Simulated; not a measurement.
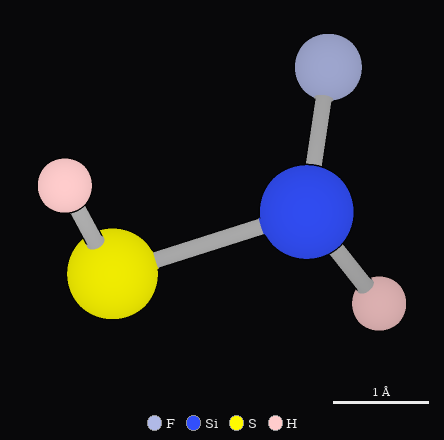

This is the input geometry for a relaxation of SiH$_{2}$SF (multiplicity 2). The picture is a ball-and-stick view, seen at a tilt.

The start comes from PBE-D4/def2-SVP.

Method: UKS PBE0-D4/def2-TZVP.

Input file:
```yaml
crystal:
  periodic: [false, false, false]
  atoms:
    - {symbol: F, position_ang: [-1.267553, -0.515215, 1.165966]}
    - {symbol: Si, position_ang: [-0.650355, -0.166064, -0.321635]}
    - {symbol: S, position_ang: [1.409235, 0.455006, -0.230437]}
    - {symbol: H, position_ang: [-0.603742, -1.445928, -1.126394]}
    - {symbol: H, position_ang: [1.162214, 1.598502, 0.471100]}
basis:
  gaussian: {orbitals: def2-TZVP}
magnetization: {spin_polarized: true, initial_magnetization: 1}
hamiltonian: {xc: pbe0, dispersion: d4}
relax: {f_tol: 0.005, max_steps: 150}
```

Question: Predict the outcome.

Answer: The largest move after the best rigid fit is that of S3, 0.043 Å. By element the largest moves are S 0.043 Å, F 0.042 Å, H 0.041 Å, Si 0.028 Å. Among the contacts that change: F1–Si2 1.648 → 1.604 Å, Si2–S3 2.153 → 2.122 Å, Si2–H4 1.513 → 1.489 Å, S3–H5 1.364 → 1.344 Å. The energy falls by 4.70 kJ/mol in 5 accepted moves (6 points after the start). The largest force component goes from 1.2 to 0.0038 eV/Å. The line search rejected the trial step at point 3 of the run, counted from 0. The run took about 40 core-seconds on a shared host.

Step by step:

| step | E − E(0), kJ/mol | largest force component, eV/Å | note |
| --- | --- | --- | --- |
| 0 | 0.00 | 1.1600 |  |
| 1 | -3.44 | 0.7201 |  |
| 2 | -4.63 | 0.0600 |  |
| 3 | -4.62 | 0.0679 | rejected |
| 4 | -4.67 | 0.0488 |  |
| 5 | -4.69 | 0.0111 |  |
| 6 | -4.70 | 0.0038 |  |

The structure at the end:

```xyz
5

F    -1.2428   -0.5268    1.1339
Si   -0.6293   -0.1678   -0.3035
S     1.4008    0.4382   -0.1915
H    -0.6218   -1.4165   -1.1156
H     1.1429    1.5992    0.4352
```
